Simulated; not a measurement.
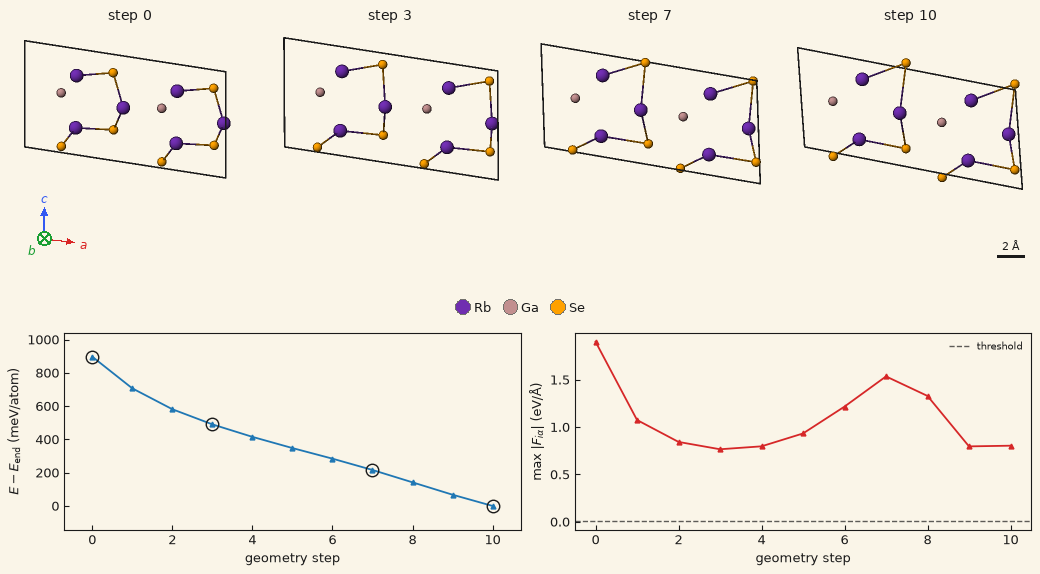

Frames of a relaxation of crystalline Rb3GaSe3 (built on the In3AsSe3-8 type type), marked on the history of the run. The picture is a ball-and-stick view of the conventional cell (2 times the calculation's cell), seen along the b axis. Lengths and directions refer to the drawn axes.

All numbers below come from an electronic-structure code, DFT, PBEsol, plane waves, PAW. Set-up: plane-wave cutoff 420 eV; k-point mesh 6 × 6 × 4; occupations fermi dirac; smearing width 0.03 eV; no spin polarisation; cell and atoms relaxed; force threshold 0.01 eV/Å; at most 120 steps.

What happens along the run?

The run was cut off at its time limit before the relaxation converged, so the last structure is only a point on the way. The largest move relative to the cell is that of a Se atom, 1.75 Å roughly along [1 0 3]. Largest moves by element: Se 1.75 Å, Rb 0.66 Å, Ga 0.58 Å. Cell: a 15.191 → 16.559 Å (+9.0 %), b 4.522 → 4.615 Å (+2.1 %), c 7.928 → 7.422 Å (−6.4 %), β 98.8° → 105.0°. Volume +1.8 %. Some distances before and after: Ga–Se 6.395 → 3.657 Å, Se–Se 4.302 → 2.573 Å, Rb–Se 5.361 → 3.790 Å, Rb–Se 5.401 → 4.112 Å. New bonds form, among them: Rb–Se (5.36 → 3.79 Å). Bond angles that change, for instance: Rb–Se–Rb 101.5° → 62.3°, Rb–Se–Rb 107.2° → 72.4°, Rb–Se–Rb 102.8° → 74.2°. The space group stays Cm (No. 8). The energy falls by 897 meV per atom in 10 geometry steps. Largest force component: 1.9 eV/Å at the start, 0.8 eV/Å at the end. The pressure goes from 6.42 to −0.64 GPa. From step 0 to 3: a Se atom moves most (0.60 Å), volume +14.5 %, energy −407 meV per atom. From step 3 to 7: a Se atom moves most (0.75 Å), volume −7.1 %, energy −274 meV per atom. From step 7 to 10: a Se atom moves most (0.51 Å), volume −4.4 %, energy −216 meV per atom.

```csv
step,"E − E(0), meV/atom","largest force component, eV/Å","pressure, GPa","volume, Å³/atom"
0,0.00,1.9017,6.42,38.439
1,-190.37,1.0751,3.34,41.461
2,-315.94,0.8436,1.52,43.317
3,-407.02,0.7661,0.32,44.029
4,-482.11,0.7971,-0.45,43.799
5,-549.51,0.9331,-0.86,42.946
6,-613.18,1.2166,-0.95,41.896
7,-681.22,1.5353,-0.84,40.906
8,-755.56,1.3290,-0.57,40.013
9,-829.99,0.7965,-0.34,39.364
10,-897.46,0.8038,-0.64,39.126
```

Timing: the PBEsol relaxation behind this (7 atoms in its input) was stopped at its time limit after 5.8 min of wall time on 4 threads of Arm Neoverse N1, with a peak memory of 0.95 GiB. The command was `dft run input.yaml --threads 4 --pin off --max-ram 4608MiB --backend cpu --events-out ev --progress --plain --runs-dir out`. The host was shared with other jobs. The program was a development build.
